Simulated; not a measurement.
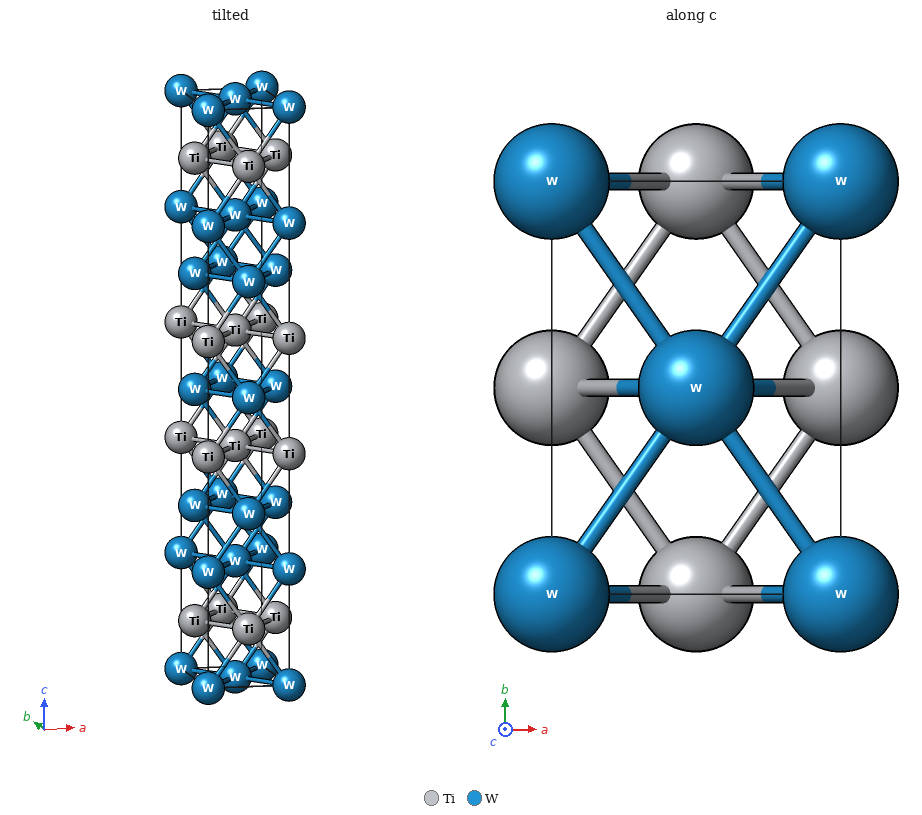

Structure drawing (ball-and-stick), viewed slightly off an axis and along the c axis. One conventional unit cell is outlined, and atoms on its boundary appear in each equivalent place.

Ti$_{2}$W$_{3}$, space group Fmmm (No. 69), a = 3.177 Å, b = 4.537 Å, c = 22.448 Å, α = 90.00°, β = 90.00°, γ = 90.00°. Provenance: a structure type filled with these elements by a generator (whether the compound takes this form wasn't checked). Earlier steps of the study, as a rule a relaxation of our own, may have changed the cell and positions, so they can lie some per cent off the listed ones. A calculation with the program used it as input.

This one geometry was computed with an electronic-structure code (DFT, plane waves, PAW) at three levels of theory: PBE, PBE with spin-orbit coupling and PBEsol.

Which level gives the highest pressure at this volume, and what does that say about its equilibrium volume?

Highest: PBE (0.0 GPa) and PBE with spin-orbit coupling (0.2 GPa), which points to the largest equilibrium volume. Lowest, with the smallest volume: PBEsol (-7.1 GPa). Levels within 0.5 GPa of each other can't be told apart.

How does the band gap change with the level of theory?

All levels give a metal.

Collect the results in a table.

| level | cutoff (eV) | k-mesh of the run's cell | gap (eV) | pressure (GPa) |
| --- | --- | --- | --- | --- |
| PBE | 420 | 14×14×14 | metal | 0.0 |
| PBE with spin-orbit coupling | 420 | 14×14×14 | metal | 0.2 |
| PBEsol | 420 | 14×14×14 | metal | -7.1 |

Gaps are taken on the k-mesh, the band path or extra points of each run.

Wall-clock times with 5 atoms in the input: PBEsol single point, 1.7 min; PBE single point, 1.8 min; PBE single point with spin-orbit coupling, 6.7 min. They ran on 4 threads of Intel Xeon at 2.5 GHz (Skylake/Cascade Lake). Launch command: `dft run input.yaml --threads 4 --pin off --max-ram 8192MiB --backend cpu --events-out ev --progress --plain --runs-dir out`. The times give a sense of scale, and aren't a controlled comparison. The hosts were shared, so the times are rough. The program was a development build.
